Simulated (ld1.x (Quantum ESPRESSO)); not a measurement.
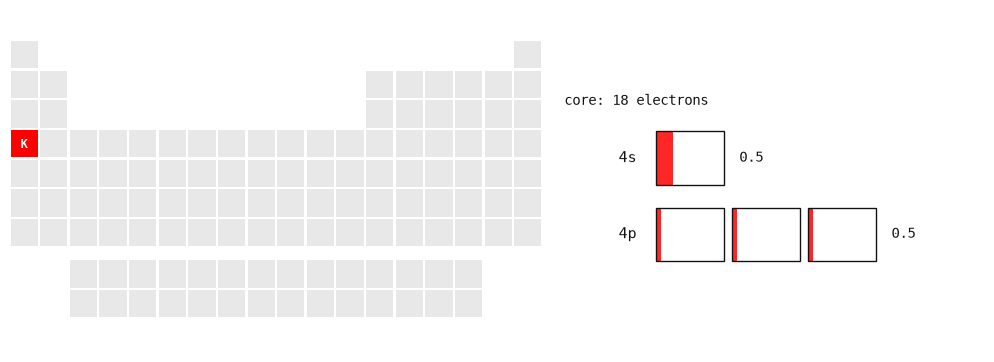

*Left, the place of potassium in the periodic table; right, the valence shells of the reference configuration: a box for each of the 2l + 1 orbitals, shaded by the share of the shell that is filled, with the electron count at the right.*

**K: pseudopotential generation**

System: potassium (K, Z = 19), core [Ar], reference valence 4s0.5 4p0.5, valence charge 1.
Method: PAW potential, PBE, scalar-relativistic, made with ld1.x (Quantum ESPRESSO) 7.5.

### Outcome

- outcome: ended with an error
- hardware: 1 CPU thread, shared host

### What went wrong

The generator stopped with the message “new_paw_hamiltonian: negative rho”. In words: the spherical valence density built from the smooth waves and the augmentation charge turned negative at some radius.

### Input file
```
 &input
   title='K', zed=19., rel=1, dft='PBE', iswitch=3,
   config='[Ar] 3d-2 4s0.5 4p0.5 4f-2',
   nld=4, rlderiv=4.70, eminld=-2.0, emaxld=5.0, deld=0.02
 /
 &inputp
   pseudotype=3, lpaw=.true., tm=.true., lloc=-1, rcloc=3.15,
   nlcc=.true., rcore=2.25,
   which_augfun='GAUSS', rmatch_augfun=2.80,
   file_pseudopw='K.UPF', file_wfcaegen='ae.wfc', file_wfcncgen='nc.wfc', file_beta='beta', file_chi='chi', file_wfcusgen='us.wfc'
 /
8
4S  1  0   0.50   0.00  2.50  2.95  0.0
4S  1  0   0.00   2.85  2.50  2.95  0.0
4P  2  1   0.50   0.00  3.30  4.35  0.0
4P  2  1   0.00   1.05  3.30  4.35  0.0
3D  3  2  -2.00   0.30  2.60  3.30  0.0
3D  3  2  -2.00   1.60  2.60  3.30  0.0
4F  4  3  -2.00   0.35  2.85  3.00  0.0
4F  4  3  -2.00   2.90  2.85  3.00  0.0
 &test
   configts(1)='4s0.5 4p0.5'
 /
```

Command:
```bash
ld1.x < K.in > K.out
```

### Output
```
     Program LD1 v.7.5
     --------------------------- All-electron run ----------------------------

     K
     scalar relativistic calculation

     atomic number is 19.00
     dft =PBE   lsd =0 sic =0 latt =0  beta=0.20 tr2=1.0E-14
     Exchange-correlation= PBE
                           (   1   4   3   4   0   0   0)
     mesh =1165 r(mesh) = 100.03909 a.u. xmin = -7.00 dx = 0.01250
     1 Ry =  13.60569312 eV, c = 137.03599908

     n l     nl                  e(Ry)          e(Ha)          e(eV)
     1 0     1S 1( 2.00)      -258.9369      -129.4684     -3523.0154
     2 0     2S 1( 2.00)       -26.0309       -13.0155      -354.1691
     2 1     2P 1( 6.00)       -20.6444       -10.3222      -280.8819
     3 0     3S 1( 2.00)        -2.6532        -1.3266       -36.0990
     3 1     3P 1( 6.00)        -1.4376        -0.7188       -19.5593
     4 0     4S 1( 0.50)        -0.1964        -0.0982        -2.6726
     4 1     4P 1( 0.50)        -0.0823        -0.0412        -1.1201

     final scf error:  1.0E-15 reached in  24 iterations

     Etot =   -1204.119063 Ry,    -602.059531 Ha,  -16382.874448 eV

     Ekin =    1211.340547 Ry,     605.670273 Ha,   16481.127749 eV
     Encl =   -2864.610242 Ry,   -1432.305121 Ha,  -38975.007863 eV
     Eh   =     515.827472 Ry,     257.913736 Ha,    7018.190284 eV
     Exc  =     -66.676840 Ry,     -33.338420 Ha,    -907.184619 eV

     normalization and overlap integrals

     s(1S/1S) =  1.000000  <r> =   0.0811  <r2> =    0.0088  r(max) =   0.0533
     s(2S/2S) =  1.000000  <r> =   0.3876  <r2> =    0.1781  r(max) =   0.3184
     s(2P/2P) =  1.000000  <r> =   0.3506  <r2> =    0.1524  r(max) =   0.2640
     s(3S/3S) =  1.000000  <r> =   1.2682  <r2> =    1.8627  r(max) =   1.0839
     s(3P/3P) =  1.000000  <r> =   1.4325  <r2> =    2.4400  r(max) =   1.1538
     s(4S/4S) =  1.000000  <r> =   4.9544  <r2> =   28.4017  r(max) =   4.0778
     s(4P/4P) =  1.000000  <r> =   6.9733  <r2> =   56.3430  r(max) =   5.7867

     ------------------------ End of All-electron run ------------------------

     --------------------- Generating PAW atomic setup --------------------

      Generating local potential from pseudized AE potential:
      Matching radius rcloc =   3.1500

      Local pseudo, rcloc= 3.176 Estimated cut-off energy=     2.40 Ry

      Computing core charge for nlcc:

       r > 2.27 : true rho core
       r < 2.27 : rho core = a sin(br)/r    a=   1.33  b=   1.18

      Integrated core pseudo-charge :   3.35
      Wfc-us  4S rcutus= 2.946  Estimated cut-off energy=    13.73 Ry
      Wfc-us  4S rcutus= 2.946  Estimated cut-off energy=     9.89 Ry
      Wfc-us  4P rcutus= 4.395  Estimated cut-off energy=     3.69 Ry
      Wfc-us  4P rcutus= 4.395  Estimated cut-off energy=     6.93 Ry
      Wfc-us  3D rcutus= 3.339  Estimated cut-off energy=    11.70 Ry
      Wfc-us  3D rcutus= 3.339  Estimated cut-off energy=    10.05 Ry
      Wfc-us  4F rcutus= 3.021  Estimated cut-off energy=    15.37 Ry
      Wfc-us  4F rcutus= 3.021  Estimated cut-off energy=    20.26 Ry

     Required augmentation: GAUSS   radius:    2.800000
     Message from routine us2paw:
     GAUSS augmentation functions are ususally harder than BESSEL; use BESSEL instead unless you have discontinuity in local potential

 %%%%%%%%%%%%%%%%%%%%%%%%%%%%%%%%%%%%%%%%%%%%%%%%%%%%%%%%%%%%%%%%%%%%%%%%%%%%%%
     Error in routine new_paw_hamiltonian (1):
     negative rho
 %%%%%%%%%%%%%%%%%%%%%%%%%%%%%%%%%%%%%%%%%%%%%%%%%%%%%%%%%%%%%%%%%%%%%%%%%%%%%%

     stopping ...
```

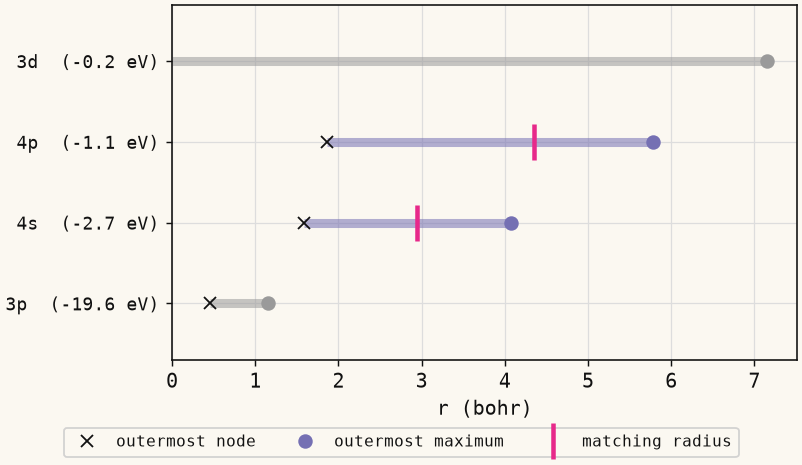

*Outer shells of the all-electron reference atom: each bar runs from the outermost node (or the nucleus) to the outermost maximum of u(r); the tick is the radius chosen for the pseudo-wave. Shells without a tick have no pseudo-wave of their own. Levels, nodes and maxima are from ld1.x, scalar-relativistic.*

- Radii against the shells: 4s: 2.95 bohr, between node and maximum; 4p: 4.35 bohr, between node and maximum.

Time and hardware: the run behind this lasted 0.11 s of wall time on one thread (processor not recorded).
